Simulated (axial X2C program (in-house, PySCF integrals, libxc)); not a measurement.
**TaBr: relativistic diatomic calculation**

TaBr, single determinant with Ω = 1. Computed at this level: PBE0, two-component X2C with atomic mean-field Coulomb and Gaunt terms, Ta dyall-cv3z, Br dyall-cv3z (cores contracted) (axial X2C program (in-house, PySCF integrals, libxc)).

### Input
```
{"zs": [73, 35], "q": 0, "bas": ["dyall-cv3z", "dyall-cv3z"], "levels": ["PBE0", "HF", "BLYP"], "cc": true, "r0": 2.6, "thr": -1.0, "nmax": 90, "npts": 10, "nst": 2, "ntry": 6}
```

The line is the task of a batch: nuclear charges, charge, bases, the levels to run, a first guess of the distance and further settings. This report covers PBE0 with spin-orbit coupling. The log is that of the reference distance 2.43 Å, started from orbitals converged before.

Hardware: 1 thread of Arm Neoverse V1, 24 GiB of memory available, shared host.

The run was one of a batch that the task file lists, launched with:
```bash
python <driver script> task.json out
```

### Output
```
two-component X2C + atomic mean field  PBE0
basis functions 287  fitting functions 1481  grid points 5802
iter        total energy     max residual
   1     -18208.687819007     1.85e-05
   2     -18208.687819046     1.42e-05
   3     -18208.687819057     1.19e-05
   4     -18208.687819071     9.51e-06
   5     -18208.687819088     3.74e-06
   6     -18208.687819090     1.34e-06
   7     -18208.687819090     4.65e-07
converged
one-electron -26134.74023155  Coulomb 7797.27645581  exact exchange -101.66502131  xc functional -311.61714177  nuclear repulsion 556.39826086  atomic mean-field constant -14.34014114
```

### The points of the curve

| R (Å) | E (hartree) | dipole (D; origin at the first atom, positive when the second is positive) | highest filled (eV) | lowest empty (eV) |
| --- | --- | --- | --- | --- |
| 2.284 | −18208.682297 | −2.15 | −4.74 | −2.33 |
| 2.357 | −18208.686757 | −2.48 | −4.84 | −2.45 |
| 2.430 | −18208.687819 | −2.83 | −4.94 | −2.57 |
| 2.515 | −18208.685926 | −3.24 | −5.06 | −2.71 |
| 2.600 | −18208.681641 | −3.65 | −5.19 | −2.86 |

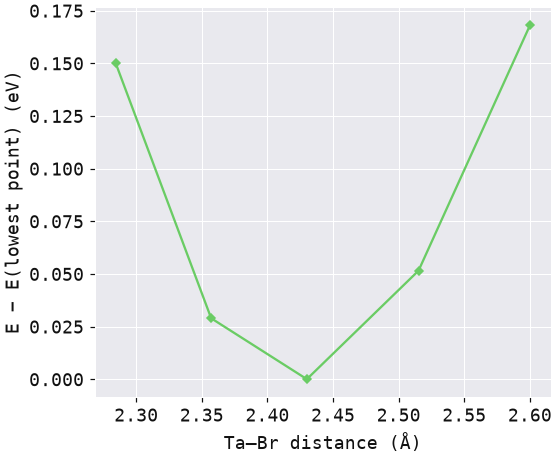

*Energy at 5 bond lengths, for one set of occupations held fixed; the line joins the points.*

A polynomial of degree 3 through 5 points gives rₑ = 2.421 Å, ωₑ = 256.9 cm⁻¹ and Bₑ = 0.05235 cm⁻¹. The minimum lies 3.75 eV below Ta + Br, each computed as one determinant at the same level.

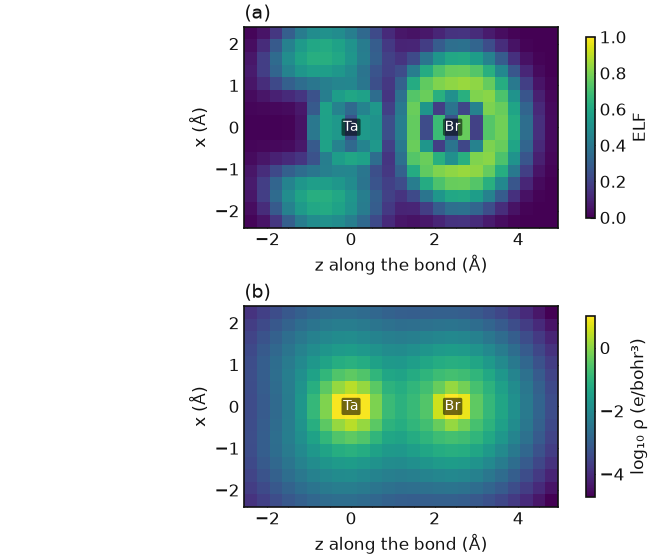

*(a) electron localisation function; (b) electron density on a logarithmic scale, in a plane that holds the axis, at 2.43 Å, on points 0.3 Å apart (one half computed, the other mirrored); the structure near the nuclei is finer than these points.*

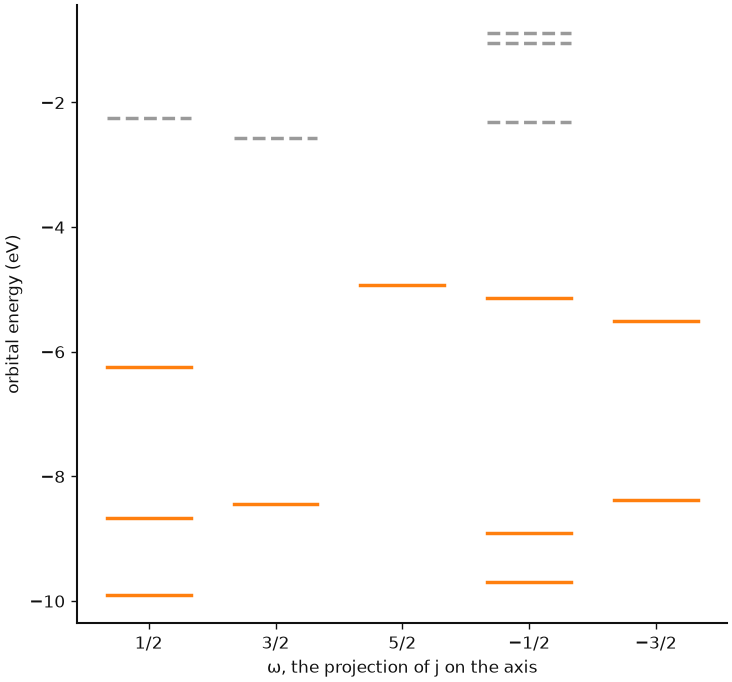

*Orbital energies near the frontier at 2.43 Å, filled (solid) and empty (dashed).*

The highest filled spinor (5/2; 100 % Ta d) lies at −4.94 eV, the lowest empty one (3/2; 78 % Ta d, 11 % Ta p) at −2.57 eV.

### Summary

```tsv
quantity	value
outcome	converged
bond length rₑ	2.421 Å
ωₑ	256.9 cm⁻¹
energy at the minimum	−18208.68784 hartree
depth below the fragments	3.75 eV
wall time	11 s
```

### Remarks

Caveats: 5 of the 10 points asked for were kept.
